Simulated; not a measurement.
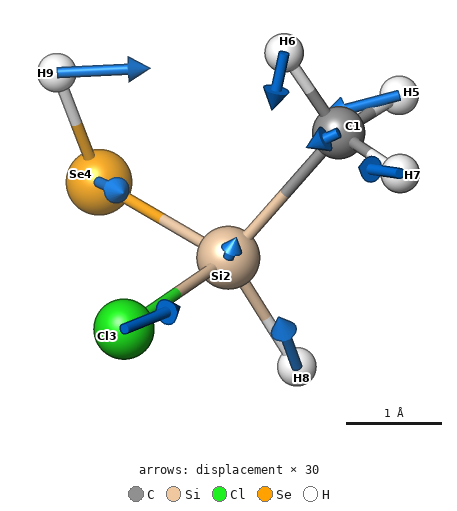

A relaxation of CH5ClSeSi. The starting structure is drawn; blue arrows show the displacements, magnified 30 times. The two geometries are superimposed by the best rigid fit.

The picture is a ball-and-stick view, seen at a tilt.

The start comes from PBE-D4/def2-SVP.

Method: RKS PBE0-D4/def2-TZVP. Settings: force threshold 0.005 eV/Å; at most 150 steps.

> Describe the change and its energy.

Over 6 geometry steps the energy falls by 0.038 eV. Largest force component: 0.5 eV/Å at the start, 0.002 eV/Å at the end. The largest move after the best rigid fit is that of H9, 0.033 Å. By element the largest moves are H 0.033 Å, Cl 0.032 Å, Se 0.029 Å, C 0.014 Å, Si 0.009 Å. Among the contacts that change: Si2–Cl3 2.093 → 2.062 Å, Si2–Se4 2.294 → 2.270 Å, C1–Si2 1.877 → 1.855 Å, Si2–H8 1.500 → 1.481 Å.

The PBE0-D4/def2-TZVP relaxation behind this (9 atoms in its input) needed 17 s of wall time on 4 threads of Intel Xeon Platinum 8581C. The host was shared, so the time is rough. The program was a development build.
